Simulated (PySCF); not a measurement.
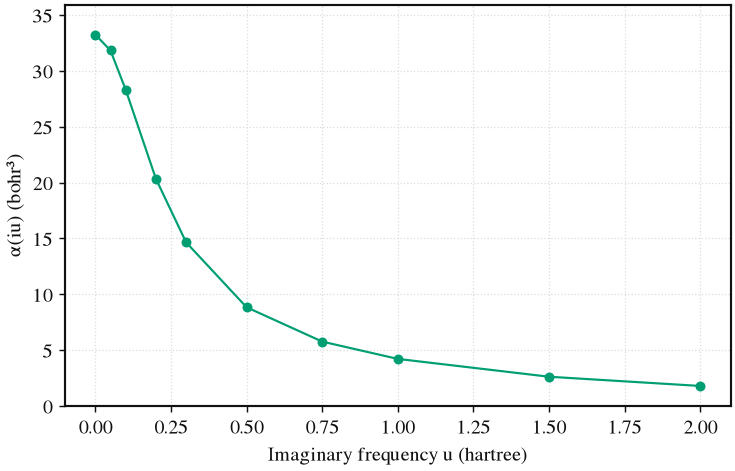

Dipole polarisability at imaginary frequency of Ta²⁺ ([Xe] 4f¹⁴ 5d² 6s). Coupled response at the HF level; PySCF, aug-cc-pVDZ-PP with a 60-electron core potential, unrestricted single determinants, no spin-orbit coupling.

What follows from the curve?

The static dipole polarisability is 33.2 bohr³; α(iu) falls to half of it near u = 0.26 hartree. The Casimir–Polder integral gives C₆ = 234 hartree bohr⁶ for two such species.
